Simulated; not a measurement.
# NaTaSn (element-swapped structure): how the settings move a single-point run, part 2 of 2

Aim: see which settings change the result for NaTaSn (element-swapped structure), by how much, and at what cost.

Reference level DFT PBE, plane waves, PAW, scalar-relativistic, no spin polarisation. Earlier steps stand in the parts before.

### 6 Variant: lower_state_search standard, hubbard.sites [{species: Ta, l: d, u_eff: 4.0}], hubbard.double_counting amf

Contents of input.yaml:

```yaml
crystal:
  lattice:
    - [4.346108, 0.0, 0.0]
    - [-2.173054, 3.763841, 0.0]
    - [0.0, 0.0, 9.774548]
  atoms:
    - { symbol: Sn, position: [0.3333, 0.6667, 0.25] }
    - { symbol: Sn, position: [0.6666, 0.3333, 0.75] }
    - { symbol: Ta, position: [0.3333, 0.6667, 0.75] }
    - { symbol: Ta, position: [0.6666, 0.3333, 0.25] }
    - { symbol: Na, position: [0.0, 0.0, 0.0] }
    - { symbol: Na, position: [0.0, 0.0, 0.5] }
  symmetry: { tolerance: 0.0003 }
kpoints:
  mp_grid: { grid: [5, 5, 2], shift: [0, 0, 0] }
magnetization:
  spin_polarized: false
scf:
  occupations: { method: fermi_dirac }
  lower_state_search: standard
hamiltonian:
  pseudopotentials: { kind: paw }
  xc: pbe
  hubbard: { sites: [{ species: Ta, l: d, u_eff: 4.0 }], double_counting: amf }
basis:
  ecutwfc: 420
output:
  forces: true
  stress: true
  eigenvalues: true
```

Launch:

```console
$ dft run input.yaml --threads 1 --pin off --max-ram 2560MiB --backend cpu --events-out ev --progress --plain --runs-dir out
```

The log of the run:

```text
Warning: the atoms were moved onto the symmetric positions of the space group found under crystal.symmetry.tolerance 3.0e-4 (fractional; no operation is sought that the atoms, as they stand in a round, miss by more than twice it, and no atom is moved by as much as it), and the run uses the moved positions. Before a round's move an operation carried an atom to 2.90e-4 Å from where it should land, the largest such distance. Atom 0 (counting from 0) moved farthest, by 2.51e-4 Å; the longest move in fractions of the cell, of whichever atom, is 0.24 of the tolerance, in 1 round. To run the atoms as typed, lower crystal.symmetry.tolerance until the operations that they miss are no longer found, or set crystal.symmetry.detect: false (a key that needs symmetry detection or time reversal refuses this as the deck is read). The positions used, in the order of the run's atom list: position: [0.3333333333333333, 0.6666666666666666, 0.25]; position: [0.6666666666666666, 0.3333333333333333, 0.75]; position: [0.3333333333333333, 0.6666666666666666, 0.75]; position: [0.6666666666666666, 0.3333333333333333, 0.25]; position: [-1.696098773582011e-17, 0.0, 0.0]; position: [-1.696098773582011e-17, 0.0, 0.5]; The lattice was moved too: crystal.lattice keeps the space group found at crystal.symmetry.tolerance 3.0e-4 only nearly: the operation that it misses by the most changes a squared length by the fraction 4.90e-7. The run uses the lattice that is a stretch of the typed one, with no rotation, onto the one that keeps every operation to a double's rounding (on a very oblique basis the stretch itself rounds by more); the deck's lattice vector that moved farthest moved by 6.15e-7 Å. To run the lattice as typed, set crystal.symmetry.tolerance under 4.89e-7, the least fraction by which an operation that the lattice misses changes a squared length (the same key also sets how far an atom may lie from its image, so lowering it can lose operations that the atoms keep only within it), or set crystal.symmetry.detect: false, as for the atoms. crystal.lattice made exact, in Å and degrees: [[4.346108614536994, 0.0, 0.0], [-2.173054307268497, 3.7638404677954274, 0.0], [0.0, 0.0, 9.774548]]. Pasted over the deck's crystal.lattice, beside positions in fractional coordinates, it runs the same cell (given as lengths and angles, that cell in the form's own orientation, a rigid turn of the misfit's size from the one run here, for which a checkpoint.post_process_only pass over this run's state can be refused: where this run relaxes nothing, give such a pass this deck's own crystal.lattice, as typed; behind a relaxation, as crystal.lattice, the state's own cell, identity.cell in its checkpoint.json), and a matrix so pasted ends this notice, except on a very skew basis of the lattice, where the rounding of the pasted numbers themselves can read as a misfit: the cell is then moved again, and that move is told again. The lattice as run is in this notice's lattice.as_run_ang field (Run.prep()["deck_notices"] in Python, the deck_notice line of an events file, deck_notices of dft run --dry-run=json, or deck_notices in record.json in the deck's checkpoint.write directory).
Warning: RAYON_NUM_THREADS=1 ignored (pool sized by the plan → 1); use --threads N
Sn: projections on atomic orbitals take those of the free atom [Kr] 4d10 5s2 5p2, of charge +0.00 (hamiltonian.pseudopotentials.projection_atoms); the dataset's partial waves leave at most 5.0e-6 of an orbital's norm unspanned inside its sphere
Ta: projections on atomic orbitals take those of the free atom [Kr 4d10 4f14] 5s2 5p6 5d3 6s2, of charge +0.00 (hamiltonian.pseudopotentials.projection_atoms); the dataset's partial waves leave at most 6.0e-5 of an orbital's norm unspanned inside its sphere
Na: projections on atomic orbitals take those of the free atom [He] 2s2 2p6 3s1, of charge +0.00 (hamiltonian.pseudopotentials.projection_atoms); the dataset's partial waves leave at most 1.8e-8 of an orbital's norm unspanned inside its sphere
Engine: dft, aarch64-unknown-linux-gnu
Pseudopotentials: kind: paw
Pseudopotential: Sn, paw, valence charge 14, recommended cutoff 420 eV (normal), Sn.paw
Pseudopotential: Ta, paw, valence charge 13, recommended cutoff 420 eV (normal), Ta.paw
Pseudopotential: Na, paw, valence charge 9, recommended cutoff 420 eV (normal), Na.paw
Functional definition: PBE
  parameter kappa = 0.804
  parameter beta = 0.06672455060314922
  exchange = pbe_x(kappa = kappa, mu = beta*pi^2/3)
  correlation = pbe_c(beta = beta)
Crystal: 6 atoms, lattice volume = 159.893 Å³
Basis set: ecut = 420 eV, 3123 PW (Γ), exchange–correlation on 60×60×144 points (8 copies of the dense FFT grid, shifted against one another)
Bands: 44, of which v1, the nominal top of the filled ones, is band 36 counted from 1 (35 counted from 0)
Symmetry: 24 space group operations
Space group: P63/mmc (ITA 194), of the structure as read, at distance tolerance 1.6e-3 Å
k-points: 10 of 50
Non-local potential: Sn, projectors of the file, l = 0: 2, l = 1: 2, l = 2: 2, l = 3: 2
Non-local potential: Ta, projectors of the file, l = 0: 3, l = 1: 2, l = 2: 2, l = 3: 1
Non-local potential: Na, projectors of the file, l = 0: 3, l = 1: 2, l = 2: 1
PAW form: soft (Blöchl's): semilocal exchange-correlation on the pseudo side does not see the compensation charge
PAW one-centre angular grid: Sn, 590 points (default); XC on 64 Gauss nodes
PAW one-centre angular grid: Ta, 590 points (default); XC on 64 Gauss nodes
PAW one-centre angular grid: Na, 110 points (default); XC on 64 Gauss nodes
Initial density: superposition of atomic densities (chi_scale 0.1, normalization cell, long waves of neutral atoms under a Hubbard term (reshape's long-wave potential 0.00 eV rms, cloud 3.36 Å wide))
Initial wavefunctions: pseudopotential atomic-orbital guess
Functional: x = pbe(κ = 0.804, μ = 0.2195149727645171), c = pbe(β = 0.06672455060314922)
SCF iter   1: F=—  HF=-34878.443982 eV  |F-HF|=—  |Δ(HF+E_count)|=         —  Δρ=3.97e-2  dr2=2.37e0  ethr=3.10e-3  ⟨swp⟩=6.6  Hψ=1665  notcnv=0
preconditioner: auto → Kerker (q_TF=auto, 2.389 Å⁻¹)  [metal: Δε(μ)=0.039 eV  Ē_g=4.371 eV  σ=0.100 eV  W_gap=0.10  n_scr=36 (ndim 8)  ℏωp=13.1 eV  f_vac=0.000  D(μ)=11.01/eV (n_scr^D=124)]
SCF iter   2: F=—  HF=-34877.913466 eV  |F-HF|=—  |Δ(HF+E_count)|=   5.31e-1  Δρ=2.21e-2  dr2=7.51e-1  ethr=3.10e-3  ⟨swp⟩=3.1  Hψ=867  notcnv=0
SCF iter   3: F=—  HF=-34877.890836 eV  |F-HF|=—  |Δ(HF+E_count)|=   2.26e-2  Δρ=8.58e-3  dr2=1.15e-1  ethr=1.04e-3  ⟨swp⟩=3.1  Hψ=859  notcnv=0
SCF iter   4: F=—  HF=-34878.085359 eV  |F-HF|=—  |Δ(HF+E_count)|=   1.95e-1  Δρ=8.18e-3  dr2=5.17e-2  ethr=1.59e-4  ⟨swp⟩=2.0  Hψ=888  notcnv=0
SCF iter   5: F=—  HF=-34878.295369 eV  |F-HF|=—  |Δ(HF+E_count)|=   2.10e-1  Δρ=1.10e-2  dr2=1.44e-1  ethr=7.18e-5  ⟨swp⟩=2.0  Hψ=571  notcnv=0
SCF iter   6: F=—  HF=-34878.441673 eV  |F-HF|=—  |Δ(HF+E_count)|=   1.46e-1  Δρ=1.16e-2  dr2=1.54e-1  ethr=7.18e-5  ⟨swp⟩=2.1  Hψ=908  notcnv=0
SCF iter   7: F=—  HF=-34878.353856 eV  |F-HF|=—  |Δ(HF+E_count)|=   8.78e-2  Δρ=1.11e-2  dr2=1.48e-1  ethr=7.18e-5  ⟨swp⟩=2.0  Hψ=836  notcnv=0
SCF iter   8: F=—  HF=-34878.135363 eV  |F-HF|=—  |Δ(HF+E_count)|=   2.18e-1  Δρ=9.35e-3  dr2=9.48e-2  ethr=7.18e-5  ⟨swp⟩=2.1  Hψ=892  notcnv=0
SCF iter   9: F=—  HF=-34877.966623 eV  |F-HF|=—  |Δ(HF+E_count)|=   1.69e-1  Δρ=9.09e-3  dr2=1.15e-1  ethr=7.18e-5  ⟨swp⟩=2.2  Hψ=944  notcnv=0
SCF iter  10: F=—  HF=-34878.175621 eV  |F-HF|=—  |Δ(HF+E_count)|=   2.09e-1  Δρ=8.72e-3  dr2=7.45e-2  ethr=7.18e-5  ⟨swp⟩=2.4  Hψ=898  notcnv=0
SCF iter  11: F=—  HF=-34878.450037 eV  |F-HF|=—  |Δ(HF+E_count)|=   2.74e-1  Δρ=1.08e-2  dr2=7.38e-2  ethr=7.18e-5  ⟨swp⟩=3.0  Hψ=1093  notcnv=0
SCF iter  12: F=—  HF=-34878.572844 eV  |F-HF|=—  |Δ(HF+E_count)|=   1.23e-1  Δρ=1.22e-2  dr2=1.62e-1  ethr=7.18e-5  ⟨swp⟩=2.0  Hψ=740  notcnv=0
SCF iter  13: F=—  HF=-34878.546019 eV  |F-HF|=—  |Δ(HF+E_count)|=   2.68e-2  Δρ=1.32e-2  dr2=2.21e-1  ethr=7.18e-5  ⟨swp⟩=2.0  Hψ=526  notcnv=0
SCF iter  14: F=—  HF=-34878.581576 eV  |F-HF|=—  |Δ(HF+E_count)|=   3.56e-2  Δρ=1.06e-2  dr2=1.16e-1  ethr=7.18e-5  ⟨swp⟩=2.2  Hψ=900  notcnv=0
SCF iter  15: F=—  HF=-34878.233270 eV  |F-HF|=—  |Δ(HF+E_count)|=   3.48e-1  Δρ=1.20e-2  dr2=1.86e-1  ethr=7.18e-5  ⟨swp⟩=2.0  Hψ=598  notcnv=0
SCF iter  16: F=—  HF=-34878.692392 eV  |F-HF|=—  |Δ(HF+E_count)|=   4.59e-1  Δρ=9.18e-3  dr2=9.01e-2  ethr=7.18e-5  ⟨swp⟩=2.5  Hψ=844  notcnv=0
SCF iter  17: F=—  HF=-34878.824947 eV  |F-HF|=—  |Δ(HF+E_count)|=   1.33e-1  Δρ=9.38e-3  dr2=1.59e-1  ethr=7.18e-5  ⟨swp⟩=3.0  Hψ=1083  notcnv=0
SCF iter  18: F=—  HF=-34878.837376 eV  |F-HF|=—  |Δ(HF+E_count)|=   1.24e-2  Δρ=9.29e-3  dr2=1.62e-1  ethr=7.18e-5  ⟨swp⟩=2.2  Hψ=540  notcnv=0
SCF iter  19: F=—  HF=-34878.869029 eV  |F-HF|=—  |Δ(HF+E_count)|=   3.17e-2  Δρ=4.15e-3  dr2=3.20e-2  ethr=7.18e-5  ⟨swp⟩=2.0  Hψ=872  notcnv=0
SCF iter  20: F=—  HF=-34878.876505 eV  |F-HF|=—  |Δ(HF+E_count)|=   7.48e-3  Δρ=1.53e-3  dr2=4.20e-3  ethr=4.44e-5  ⟨swp⟩=2.0  Hψ=550  notcnv=0
SCF iter  21: F=—  HF=-34878.878256 eV  |F-HF|=—  |Δ(HF+E_count)|=   1.75e-3  Δρ=4.18e-4  dr2=2.78e-4  ethr=5.83e-6  ⟨swp⟩=2.1  Hψ=809  notcnv=0
SCF iter  22: F=—  HF=-34878.878445 eV  |F-HF|=—  |Δ(HF+E_count)|=   1.89e-4  Δρ=6.57e-5  dr2=6.64e-6  ethr=3.86e-7  ⟨swp⟩=2.0  Hψ=800  notcnv=0
SCF iter  23: F=—  HF=-34878.878451 eV  |F-HF|=—  |Δ(HF+E_count)|=   5.53e-6  Δρ=9.46e-6  dr2=1.59e-7  ethr=9.23e-9  ⟨swp⟩=2.1  Hψ=801  notcnv=0
SCF iter  24: F=-34878.878451 eV  HF=-34878.878451 eV  |F-HF|=3.29e-9  |Δ(HF+E_count)|=   1.13e-7  Δρ=2.09e-6  dr2=1.03e-8  ethr=1.39e-10  ⟨swp⟩=7.5  Hψ=1767  notcnv=0
SCF 1 converged in 24 iterations: F = -34878.878451 eV  dr2 = 1.03e-8
SCF converged after 24 iterations
Free energy (F): -34878.878451 eV
Harris-Foulkes:  -34878.878451 eV  (|F-HF|=3.29e-9)
Internal energy: -34878.829862 eV  (E = F + TS)
E sigma→0 (E₀):  -34878.854156 eV
Entropy (-TS):   -0.048589 eV (-8.098 meV/atom)
Fermi energy:    8.062874 eV
--- Per-component energies (eV) ---
  E_band       = -1065.420738
  E_kinetic    = 1363.518244
  E_local      = -6856.623227  (includes V_loc(G=0)·N_el)
  E_nonlocal   = 199.020796
  E_hartree    = 2977.655336
  E_xc         = -1281.106800
  E_vxc        = -701.940328  (∫ρ·V_xc dr)
  E_hubbard    = -2.831515  (on-site DFT+U / exact-exchange correction)
  E_vhub       = -5.663097  (the Hubbard potential's part of the band-sum identity)
  E_paw        = -25594.326065  (= ΣΔE_a)
  E_vpaw       = -1019.041102  (= ΣTr[D̂ρ^β])
  E_aug_tail   = 0.000212  (compensation charges beyond the density's cutoff)
  E_ewald      = -5684.136841
  E_smearing   = -0.048589  (= −TS)
  E_closure    = -0.000000  (closes the sum)
  Σ components = -34878.878451   (vs F -34878.878451, Δ=0.00e0)
DFT+U double counting: amf (around mean field; hamiltonian.hubbard.double_counting)
--- Forces (eV/Å), atoms counted from 1 ---
  atom   1  Sn     0.00000000    -0.00000000     0.00000000
  atom   2  Sn     0.00000000     0.00000000     0.00000000
  atom   3  Ta    -0.00000000    -0.00000000     0.00000000
  atom   4  Ta    -0.00000000     0.00000000     0.00000000
  atom   5  Na     0.00000000     0.00000000    -0.00000000
  atom   6  Na    -0.00000000    -0.00000000     0.00000000
  max |Σ_I F_I| component: 4.63e-17 eV/Å
--- Stress (GPa, compression-positive) ---
       19.594974       0.000000       0.000000
       -0.000000      19.594974       0.000000
        0.000000       0.000000       4.864744
  P = ⅓ Tr σ = 14.6849 GPa (146.849 kbar)
--- Band table (eV; the first three rows and the last of 10) ---
  k-point 0: bands = ["-59.5473", "-59.5470", "-43.7712", "-43.7705", "-26.4026", "-26.4026", "-26.4026", "-26.4026", "-25.7394", "-25.7390", "-15.7106", "-15.7084", "-15.6807", "-15.6807", "-15.6805", "-15.6805", "-12.6698", "-12.6698", "-12.6697", "-12.6697", "-12.6147", "-12.6126", "-12.5808", "-12.5808", "-12.5804", "-12.5804", "-0.8239", "-0.6703", "5.4084", "5.7081", "5.7081", "5.7206", "5.7206", "6.1261", "7.6805", "7.7263", "10.0021", "10.0021", "10.1584", "10.1584", "12.2876", "12.5407", "13.5111", "13.5112"]
  k-point 1: bands = ["-59.5471", "-59.5471", "-43.7708", "-43.7708", "-26.4026", "-26.4026", "-26.4026", "-26.4026", "-25.7392", "-25.7392", "-15.7095", "-15.7095", "-15.6806", "-15.6806", "-15.6806", "-15.6806", "-12.6697", "-12.6697", "-12.6697", "-12.6697", "-12.6137", "-12.6137", "-12.5806", "-12.5806", "-12.5806", "-12.5806", "-0.7467", "-0.7467", "5.7142", "5.7142", "5.7142", "5.7142", "5.7169", "5.7169", "7.7822", "7.7822", "10.0789", "10.0789", "10.0789", "10.0789", "12.4741", "12.4741", "13.7489", "13.7489"]
  k-point 2: bands = ["-59.5462", "-59.5461", "-43.7711", "-43.7696", "-26.4068", "-26.4067", "-26.4006", "-26.4005", "-25.7394", "-25.7391", "-15.7100", "-15.7081", "-15.6830", "-15.6823", "-15.6812", "-15.6808", "-12.7128", "-12.7127", "-12.6869", "-12.6868", "-12.5911", "-12.5894", "-12.5813", "-12.5810", "-12.5791", "-12.5790", "-0.3539", "-0.2079", "5.2080", "5.2609", "5.6609", "6.1361", "6.1653", "6.3198", "7.4593", "7.6481", "9.8796", "10.1034", "10.1291", "10.4443", "10.9553", "11.3413", "12.1788", "12.6447"]
  k-point 9: bands = ["-59.5458", "-59.5458", "-43.7689", "-43.7689", "-26.4127", "-26.4127", "-26.3980", "-26.3980", "-25.7394", "-25.7394", "-15.7082", "-15.7082", "-15.6857", "-15.6857", "-15.6831", "-15.6831", "-12.7684", "-12.7684", "-12.7378", "-12.7378", "-12.5839", "-12.5839", "-12.5741", "-12.5741", "-12.5631", "-12.5631", "1.1099", "1.1099", "4.6409", "4.6409", "6.4856", "6.4856", "6.6520", "6.6520", "7.6715", "7.6715", "8.3565", "8.3565", "9.1928", "9.1928", "9.7324", "9.7324", "10.7236", "10.7236"]
Occupation matrices written to <dir>
```

Run time: 14 s. Hardware: 1 thread of Arm Neoverse V1, shared host; peak memory 0.46 GiB.

Changing the search for lower states and Hubbard U moves the energy by -205.7 meV/atom, and the pressure goes from 13.7 to 14.7 GPa and a gap of 0.56 eV opens on the mesh. The U term adds an energy of its own, so the shift says nothing about which run is better. Cost: 24 SCF cycles against 8, 14 s against 5.1 s.

### 7 Comparison

This closing draws on all 2 parts.

```
                                                                                                         run     ending                                          energy change  pressure (GPa)  gap (eV)  force (eV/Å)  cycles   time
                                                                                                   reference  converged                                                      0            13.7      0.00          0.00       8  5.1 s
                                                1: mp_grid.grid [8, 8, 3], n_extra_bands 16, ecutwfc 44.1 Ry  converged                                          -4.6 meV/atom            13.7      0.00          0.00       8   22 s
                                                                                 2: chi_scale 0.1, xc_grid 3  converged                                           0.0 meV/atom            13.7      0.00          0.00      10  5.9 s
                               3: occupations.method cold, occupations.width 0.001, scf.algorithm direct_min  converged                                    +4.7 meV/atom (σ→0)            13.6      0.00          0.00      10   32 s
4: lower_state_search standard, hubbard.sites [{species: Ta, l: d, u_eff: 4.0}], hubbard.double_counting amf  converged  -205.7 meV/atom (U changed: no physical gain or loss)            14.7      0.56          0.00      24   14 s
```

Times don't compare one to one where runs were asked for different outputs or read a saved state (see the inputs); cycles may leave out searches for a lower state.

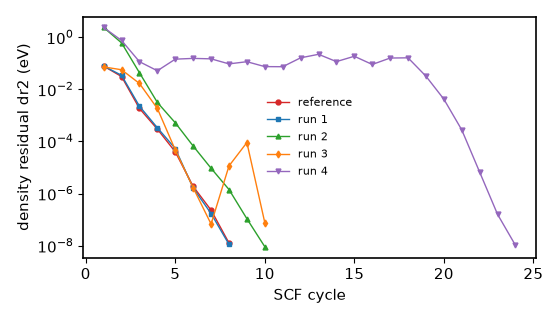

Residual by cycle in the longest SCF loop of each run; runs are numbered as in the table.

A changed U is a change of model: its shifts are not errors of convergence. The structure is not at rest: the sound run finds 14 GPa, so these are no properties of the relaxed crystal. 

Caveats on the reference run: its mesh is coarse for a cell with so small a gap or none; the structure is made up and not relaxed.
